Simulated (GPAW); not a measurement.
Consider Mo on a W site in WS2 (monolayer).

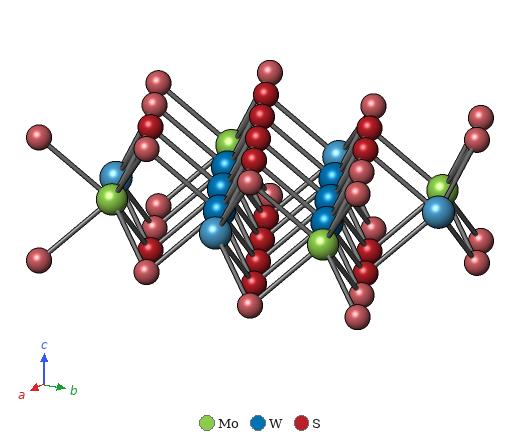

The structure (molybdenum green, tungsten blue, sulfur red). Some periodic images of atoms are drawn too.

```xyz
21
Lattice="-6.3600 -5.5079 0.0000 1.5900 -8.2619 0.0000 0.0000 0.0000 12.7400" Properties=species:S:1:pos:R:3
Mo   -4.7700  -13.7698    6.3700
W    -1.5885   -2.7537    6.3700
W    -0.0005   -5.5093    6.3700
W    -3.1810   -5.5068    6.3700
W    -1.5893   -8.2604    6.3700
W    -4.7716   -8.2620    6.3700
W    -3.1791  -11.0172    6.3700
S    -4.7697   -4.5898    7.9404
S     0.0000   -1.8363    7.9404
S    -4.7700  -10.0980    7.9412
S    -1.5900   -4.5899    7.9411
S    -0.0003   -7.3437    7.9404
S    -3.1801   -7.3438    7.9412
S    -1.5899  -10.0978    7.9412
S    -4.7697   -4.5898    4.7996
S     0.0000   -1.8363    4.7996
S    -4.7700  -10.0980    4.7988
S    -1.5900   -4.5899    4.7989
S    -0.0003   -7.3437    4.7996
S    -3.1801   -7.3438    4.7988
S    -1.5899  -10.0978    4.7988
```

Absorber: atom 1, with 6 S at 2.42 Å (trigonal prismatic; the defect atom itself). Method: GPAW, PBE, excited-electron core hole (neutral cell), 21-atom cell with 8.4 Å between holes, 2×2×1 k points, dipole transitions, Gaussian full width 1.78 eV up to 4 eV, rising linearly to 3.5 eV at 25 eV, without spin-orbit coupling.

**Question.** Where do the maxima of the Mo L₃ edge fall?

Main maxima up to 20 eV above the zero (height): 0.6 eV (6.38) and 9.4 eV (0.84). At an L edge the dipole rule selects empty d (and weakly s) states on the absorber, and the strong line at the onset measures the empty part of its d band. 

The Mo L₃ spectrum (energy from the bottom of the conduction band, which holds the excited electron; intensity scaled to a mean of 1 over the first 20 eV):

```
E (eV)  isotropic  ε ∥ x  ε ∥ z
  -2.0       0.06   0.07   0.05
  -0.5       3.11   3.36   2.61
   1.0       5.62   5.33   6.20
   2.5       1.20   1.03   1.54
   4.0       0.31   0.29   0.35
   5.5       0.37   0.44   0.23
   7.0       0.66   0.70   0.58
   8.5       0.79   0.79   0.78
  10.0       0.82   0.84   0.78
  11.5       0.66   0.67   0.64
  13.0       0.58   0.57   0.60
  14.5       0.50   0.48   0.54
  16.0       0.44   0.44   0.46
  17.5       0.37   0.38   0.36
  19.0       0.42   0.45   0.35
  20.5       0.55   0.58   0.48
```

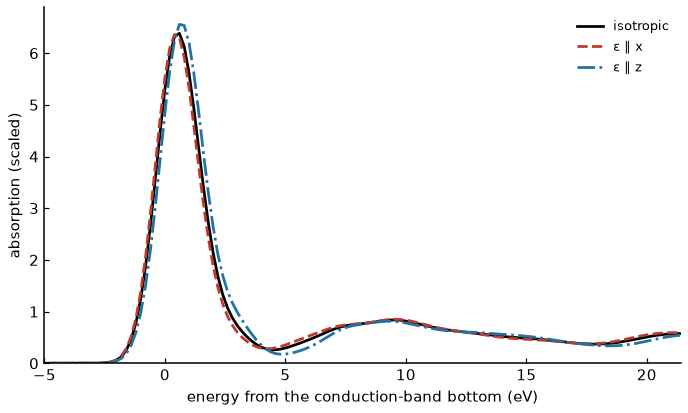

The Mo L₃ edge.

Only the L₃ part is meant: spin–orbit coupling of the core level isn't computed and the L₂ copy isn't added. The script folds with a Gaussian, whereas the core hole's own line is a Lorentzian, so the onset is too steep and the first peak too high. Some eV above the zero the states pass the vacuum level, and features normal to the sheet may then be states of the box. In so small a cell the defects form an ordered array, and no site is far from one. The mesh is coarse (0.43 Å⁻¹ between points), so small maxima may be mesh ripples.

What the underlying runs cost (GPAW, PBE, MoW6S14, 21 atoms, k-mesh 2×2×1, cutoff 400 eV), all on 4 MPI ranks of Arm Neoverse V2, shared host:

| run | spectrum's k-mesh | empty bands | core hole | wall time |
| --- | --- | --- | --- | --- |
| SCF | – | – | – | 71 s |
| core-level spectrum | 2×2×1 | 253 | XCH | 4.6 min |

[Banner, clock and machine lines of the logs are left out without a mark of their own.]

[Logs are printed without paths, hosts, clocks, repeated set-up lines and the standing remarks that a program may print on its own settings, such as how far it seeks lower states.]

[Hosts, paths, dates, database ids (printed as entryN), source tags and the programs' standing remarks are cut or masked in the printed files.]

[Lists of maxima count a maximum above −3 eV only where it reaches 4 % of the highest in the window and stands out from its surroundings by 2 % of it (1.5 % where it reaches 55 %); shoulders and weaker maxima are passed over, and of the rest the first, up to two pre-edge ones and the few strongest are named.]
